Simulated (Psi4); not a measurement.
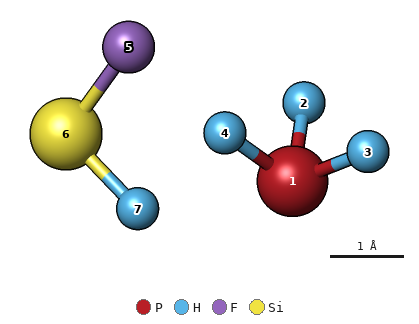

The structure as given in the input (ball-and-stick view, seen at a tilt; atoms are numbered from 1 in the order of the input). Bond lengths as drawn: F–Si 1.64 Å, H–P 1.39 Å and H–Si 1.48 Å.

**Interaction calculation of SiPH4F (part 1 of 2)**

The run: interaction calculation of SiPH4F. Method and program: M06-2X/def2-SVP, RKS (Psi4 1.11).

The geometry comes from this level: GFN2-xTB.

**Input (run.py)**
```python
import psi4

psi4.set_memory(1600000000)
psi4.set_num_threads(1)
psi4.set_output_file('output.dat', False)

molecule = psi4.geometry("""
0 1
P     -0.484920    -1.272120    -0.453840
H     -0.185150    -1.071760     0.884300
H     -1.553890    -2.101530    -0.146790
H     -1.297170    -0.149830    -0.496210
--
0 1
F      0.186370     1.468980     0.958780
Si     1.449350     1.865720    -0.015150
H      1.371490     0.589860    -0.762110
symmetry c1
no_reorient
no_com
""")

options = {'basis': 'def2-SVP', 'reference': 'rks'}
psi4.set_options(options)

e = psi4.energy("m06-2x", bsse_type='nocp', molecule=molecule)
print(f'm06-2x energy: {e:.10f} Eh')
```

Launched with:
```bash
python run.py
```

**What the program printed**
```
Psi4 1.11 release

  //>>>>>>>>>>>>>>>>>>>>>>>>>>>>>>>>>>>//
  //   ManyBody Setup: N-Body Levels 2 //
  //<<<<<<<<<<<<<<<<<<<<<<<<<<<<<<<<<<<//

    Model chemistry "(auto)" (§A):          3
        Number of 1-body computations:      2 (nocp: 2, cp: 0, vmfc_compute: 0)
        Number of 2-body computations:      1 (nocp: 1, cp: 0, vmfc_compute: 0)

    -----------------------------------------------------------------------
                               Psi4 1.11 release

    h
    h
    h

    -----------------------------------------------------------------------

    Memory:     1.5 GiB
    Threads:    1
                ecpint, einsums, f̶o̶r̶t̶e̶, gauxc, gcp, g̶d̶m̶a̶, geometric, g̶p̶u̶_̶d̶f̶c̶c̶,
                i̶n̶t̶e̶g̶r̶a̶t̶o̶r̶x̶x̶, i̶p̶i̶, libefp, m̶d̶i̶, m̶p̶2̶d̶, m̶r̶c̶c̶, ooo,
                o̶p̶e̶n̶f̶e̶r̶m̶i̶o̶n̶p̶s̶i̶4̶, pcmsolver, p̶s̶i̶4̶f̶o̶c̶k̶c̶i̶, p̶s̶i̶x̶a̶s̶,
                p̶y̶e̶i̶n̶s̶u̶m̶s̶, r̶e̶s̶p̶, s̶i̶m̶i̶n̶t̶, s̶n̶s̶m̶p̶2̶,
                v̶2̶r̶d̶m̶_̶c̶a̶s̶s̶c̶f̶

   => Loading Basis Set <=

    Name: DEF2-SVP
    Role: ORBITAL
    Keyword: BASIS

         ---------------------------------------------------------
                                   SCF
                              RKS Reference
                        1 Threads,   1525 MiB Core
         ---------------------------------------------------------

  ==> Geometry <==

    Molecular point group: c1
    Full point group: C1

    Geometry (in Bohr), charge = 0, multiplicity = 1:

       Center              X                  Y                   Z               Mass
    ------------   -----------------  -----------------  -----------------  -----------------
         P           -0.916365992757    -2.403958398717    -0.857633304778    30.973761998420
         H           -0.349882792128    -2.025332872221     1.671084812742     1.007825032230
         H           -2.936426529088    -3.971316144433    -0.277392897956     1.007825032230
         H           -2.451296038160    -0.283137665377    -0.937701000713     1.007825032230

  Running in c1 symmetry.

  Rotational constants: A =      4.62468  B =      0.23211  C =      0.23090 [cm^-1]
  Rotational constants: A = 138644.46452  B =   6958.37571  C =   6922.30561 [MHz]
  Nuclear repulsion =   17.969911904167088

  Charge       = 0
  Multiplicity = 1
  Electrons    = 18
  Nalpha       = 9
  Nbeta        = 9

  ==> Algorithm <==

  SCF Algorithm Type is DF.
  DIIS enabled.
  MOM disabled.
  Fractional occupation disabled.
  Guess Type is SAD.
  Energy threshold   = 1.00e-06
  Density threshold  = 1.00e-06
  Integral threshold = 1.00e-12

  ==> Primary Basis <==

  Basis Set: DEF2-SVP
    Blend: DEF2-SVP
    Number of shells: 17
    Number of basis functions: 33
    Number of Cartesian functions: 34
    Spherical Harmonics?: true
    Max angular momentum: 2

  ==> DFT Potential <==

   => LibXC <=

    Version 7.1.2

   => Composite Functional: M06-2X <=

    Deriv               =              1
    GGA                 =           TRUE
    Meta                =           TRUE

    Exchange Hybrid     =           TRUE
    MP2 Hybrid          =          FALSE

   => Exchange Functionals <=

    1.0000   XC_HYB_MGGA_X_M06_2X

   => Exact (HF) Exchange <=

    0.5400               HF

   => Correlation Functionals <=

    1.0000   XC_MGGA_C_M06_2X

   => LibXC Density Thresholds  <==

    XC_MGGA_C_M06_2X:  1.00E-12
    XC_HYB_MGGA_X_M06_2X:  1.00E-15

   => Molecular Quadrature <=

    Radial Scheme          =       TREUTLER
    Pruning Scheme         =           NONE
    Nuclear Scheme         =       TREUTLER

    Blocking Scheme        =         OCTREE
    BS radius alpha        =              1
    Pruning alpha          =              1
    Radial Points          =             75
    Spherical Points       =            302
    Total Points           =          87126
    Total Blocks           =            710
    Max Points             =            256
    Max Functions          =             33
    Weights Tolerance      =       1.00E-15

   => Loading Basis Set <=

    Name: (DEF2-SVP AUX)
    Role: JKFIT
    Keyword: DF_BASIS_SCF

  ==> Integral Setup <==

  DFHelper Memory: AOs need 0.002 GiB; user supplied 0.918 GiB.
  SCF_SUBTYPE=INCORE selected. In-core MEM_DF algorithm will be used.
  Using in-core AOs.

  ==> MemDFJK: Density-Fitted J/K Matrices <==

    J tasked:                   Yes
    K tasked:                   Yes
    wK tasked:                   No
    Memory [MiB]:               939
    Algorithm:                 Core
    Schwarz Cutoff:           1E-12
    Mask sparsity (%):       0.0000
    Fitting Condition:        1E-10

   => Auxiliary Basis Set <=

  Basis Set: (DEF2-SVP AUX)
    Blend: DEF2-UNIVERSAL-JKFIT
    Number of shells: 56
    Number of basis functions: 182
    Number of Cartesian functions: 215
    Spherical Harmonics?: true
    Max angular momentum: 4

  Cached 100.0% of DFT collocation blocks in 0.200 [GiB].

  Minimum eigenvalue in the overlap matrix is 1.4612697498E-02.
  Reciprocal condition number of the overlap matrix is 3.4835978056E-03.
    Using symmetric orthogonalization.

  ==> Pre-Iterations <==

  SCF Guess: Superposition of Atomic Densities via on-the-fly atomic UHF (no occupation information).

   -------------------------
    Irrep   Nso     Nmo
   -------------------------
     A         33      33
   -------------------------
    Total      33      33
   -------------------------

  ==> Iterations <==

                           Total Energy        Delta E     RMS |[F,P]|

   @DF-RKS iter SAD:  -342.76960697056393   -3.42770e+02   0.00000e+00
   @DF-RKS iter   1:  -342.97920138749441   -2.09594e-01   5.30635e-03 ADIIS/DIIS
   @DF-RKS iter   2:  -342.99574139737638   -1.65400e-02   2.91760e-03 ADIIS/DIIS
   @DF-RKS iter   3:  -343.00146083376188   -5.71944e-03   1.20492e-04 ADIIS/DIIS
   @DF-RKS iter   4:  -343.00148275978739   -2.19260e-05   3.93391e-05 DIIS
   @DF-RKS iter   5:  -343.00148394809514   -1.18831e-06   3.60499e-06 DIIS
   @DF-RKS iter   6:  -343.00148396179588   -1.37007e-08   2.47651e-07 DIIS
  Energy and wave function converged.

  ==> Post-Iterations <==

   Electrons on quadrature grid:
      Ntotal   =   17.9999963147 ; deviation = -3.685e-06

    Orbital Energies [Eh]
    ---------------------

    Doubly Occupied:

       1A    -78.020854     2A     -6.844273     3A     -4.961448
       4A     -4.961448     5A     -4.958827     6A     -0.730793
       7A     -0.443839     8A     -0.443732     9A     -0.326269

    Virtual:

      10A      0.088174    11A      0.088330    12A      0.114961
      13A      0.362991    14A      0.363207    15A      0.401428
      16A      0.546239    17A      0.562082    18A      0.562165
      19A      0.671819    20A      0.694098    21A      0.694210
      22A      0.734892    23A      1.041261    24A      1.041938
      25A      1.464521    26A      1.538747    27A      1.539076
      28A      1.703205    29A      1.703305    30A      1.819290
      31A      2.176144    32A      2.252225    33A      2.252418

    Final Occupation by Irrep:
              A
    DOCC [     9 ]
    NA   [     9 ]
    NB   [     9 ]

  @DF-RKS Final Energy:  -343.00148396179588

   => Energetics <=

    Nuclear Repulsion Energy =             17.9699119041670876
    One-Electron Energy =                -509.2222961966512571
    Two-Electron Energy =                 159.7884096067218138
    DFT Exchange-Correlation Energy =     -11.5375092760335498
    Empirical Dispersion Energy =           0.0000000000000000
    VV10 Nonlocal Energy =                  0.0000000000000000
    Total Energy =                       -343.0014839617959410

Computation Completed

Properties will be evaluated at   0.000000,   0.000000,   0.000000 [a0]

Properties computed using the SCF density matrix

 Multipole Moments:

 ------------------------------------------------------------------------------------
     Multipole            Electronic (a.u.)      Nuclear  (a.u.)        Total (a.u.)
 ------------------------------------------------------------------------------------

 L = 1.  Multiply by 2.5417464519 to convert [e a0] to [Debye]
 Dipole X            :         19.2462271          -19.4830953           -0.2368681
 Dipole Y            :         42.4134885          -42.3391627            0.0743259
 Dipole Z            :         12.6490122          -12.4085087            0.2405036
 Magnitude           :                                                    0.3456484

 ------------------------------------------------------------------------------------

	total time  =          3 seconds =       0.05 minutes

    Psi4 run time: 0:00:02.57

    -----------------------------------------------------------------------
                               Psi4 1.11 release

    h
    h
    h

    -----------------------------------------------------------------------

    Memory:     1.5 GiB
    Threads:    1
                ecpint, einsums, f̶o̶r̶t̶e̶, gauxc, gcp, g̶d̶m̶a̶, geometric, g̶p̶u̶_̶d̶f̶c̶c̶,
                i̶n̶t̶e̶g̶r̶a̶t̶o̶r̶x̶x̶, i̶p̶i̶, libefp, m̶d̶i̶, m̶p̶2̶d̶, m̶r̶c̶c̶, ooo,
                o̶p̶e̶n̶f̶e̶r̶m̶i̶o̶n̶p̶s̶i̶4̶, pcmsolver, p̶s̶i̶4̶f̶o̶c̶k̶c̶i̶, p̶s̶i̶x̶a̶s̶,
                p̶y̶e̶i̶n̶s̶u̶m̶s̶, r̶e̶s̶p̶, s̶i̶m̶i̶n̶t̶, s̶n̶s̶m̶p̶2̶,
                v̶2̶r̶d̶m̶_̶c̶a̶s̶s̶c̶f̶

  ==> Geometry <==

    Molecular point group: c1
    Full point group: C1

    Geometry (in Bohr), charge = 0, multiplicity = 1:

       Center              X                  Y                   Z               Mass
    ------------   -----------------  -----------------  -----------------  -----------------
         F            0.352188258002     2.775969883775     1.811831614567    18.998403162730
         SI           2.738874559932     3.525699826789    -0.028629350801    27.976926534650
         H            2.591740483804     1.114673852363    -1.440179177473     1.007825032230

  Running in c1 symmetry.

  Rotational constants: A =      0.67944  B =      0.08720  C =      0.07729 [cm^-1]
  Rotational constants: A =  20369.18602  B =   2614.31016  C =   2317.16025 [MHz]
  Nuclear repulsion =   47.674980670685187

  Charge       = 0
  Multiplicity = 1
  Electrons    = 24
  Nalpha       = 12
  Nbeta        = 12

  ==> Primary Basis <==

  Basis Set: DEF2-SVP
    Blend: DEF2-SVP
    Number of shells: 17
    Number of basis functions: 37
    Number of Cartesian functions: 39
    Spherical Harmonics?: true
    Max angular momentum: 2

   => Molecular Quadrature <=

    Radial Scheme          =       TREUTLER
    Pruning Scheme         =           NONE
    Nuclear Scheme         =       TREUTLER
```

The Psi4 run behind this (7 atoms in its input) took 14 s on one thread of AMD EPYC 7B13 (Zen 3). The host was shared with other jobs, which can slow a run.
